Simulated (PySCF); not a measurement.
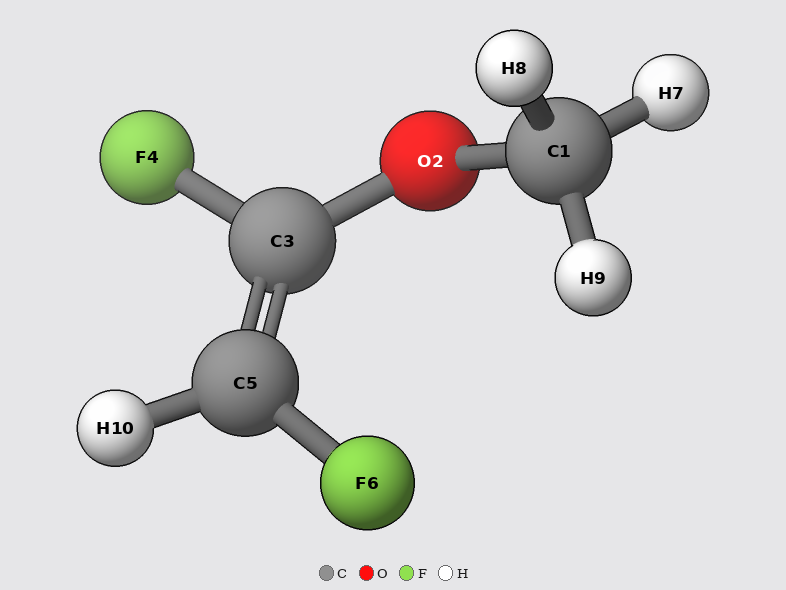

Geometry: an image of a reaction path computed with GFN2-xTB, not a minimum. Properties computed with B3LYP/pcJ-1 indirect spin-spin coupling, non-relativistic, gas phase (PySCF 2.14.0). Isotopes: 13C, 19F, 1H, 17O.

Give the spin–spin coupling constants of these pairs, with the number of bonds between them: C3/F6, F6/H10, C1/F4, O2/F6, F4/H10.

| pair | bonds apart | J (Hz) |
| --- | --- | --- |
| C3, F6 | 2 | 23.5 |
| F6, H10 | 2 | 82.6 |
| C1, F4 | 3 | −1.8 |
| O2, F6 | 3 | −6.4 |
| F4, H10 | 3 | −1.1 |

Density functionals are unreliable for couplings to fluorine, so those rows may be far off.

Timing: the B3LYP/pcJ-1 indirect spin-spin coupling run behind this (10 atoms in its input) took 15 s of wall time on one thread of AMD EPYC 9R14, with a peak memory of 0.82 GiB. The host was shared with other jobs.
